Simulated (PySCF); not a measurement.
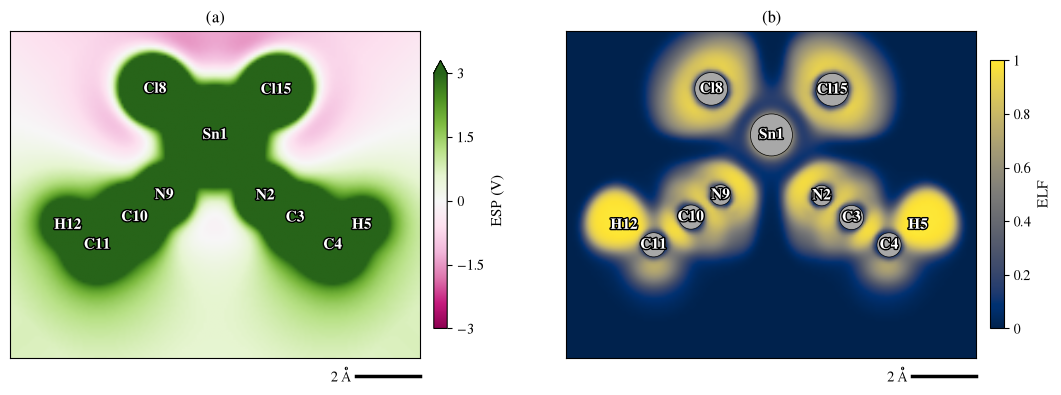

Figure 1: C$_{4}$H$_{6}$Cl$_{4}$N$_{2}$Sn (cis-Sn(NCMe)2Cl4). (a) molecular electrostatic potential; (b) electron localisation function on the plane of atoms N2, Sn1 and Cl15. Grey discs cover the atomic cores in the ELF map.

Geometry: PBE0-D3(BJ)/def2-SVP; core potentials replace the inner electrons of Sn.

Theory: PBE0/def2-SVPD, SCF density, gas phase, scalar-relativistic core potentials on the heavy atoms (PySCF 2.14.0).

```xyz
17

Sn   -1.4901    0.0413   -1.4832
N    -1.2618    0.0256    0.9542
C    -1.4357    0.0076    2.0929
C    -1.6605   -0.0143    3.5224
H    -2.7404   -0.0707    3.7219
H    -1.2576    0.9004    3.9798
H    -1.1663   -0.8895    3.9672
Cl   -1.1762    0.0594   -3.8210
N     0.9479    0.0454   -1.2797
C     2.0874    0.0058   -1.4440
C     3.5183   -0.0427   -1.6550
H     3.7284   -0.0697   -2.7339
H     3.9366   -0.9443   -1.1856
H     3.9930    0.8477   -1.2190
Cl   -3.8240    0.0164   -1.1396
Cl   -1.1297    2.3488   -1.0950
Cl   -1.0977   -2.2677   -1.1222
```

### Read the bonding off the picture.

- Atoms in the plane: Sn, N, C, H and Cl.
- C–N (1.15 Å): the ELF peaks at about 0.85 between the atoms; a multiple bond.
- C–C (1.45 Å): the ELF peaks at about 0.95 between the atoms (localised, covalent bonding).
- Sn–Cl (2.36 Å): the ELF peaks at about 0.85 in the valence shell of Cl, 0.8 Å from its nucleus, and drops to about 0.15 between the two atoms.
- Sn–N (2.45 Å): the ELF peaks at about 0.95 in the valence shell of N, 0.7 Å from its nucleus, and drops to about 0.10 between the two atoms.
- C–H (1.10 Å): the ELF climbs to about 1 towards the hydrogen, as it does in any bond to H; a covalent bond by its length.
- The ELF also peaks beside Cl15 and Cl8, away from the bonds: lone-pair regions.
- Outside the dense part of the molecule the potential is most negative (−1.5 V) near Cl15.

Time and hardware: the TDDFT PBE0/def2-SVPD run behind this (17 atoms in its input) took 5.2 min on one thread of Arm Neoverse N1, with a peak memory of 1.5 GiB. The host was shared, so the time is rough.
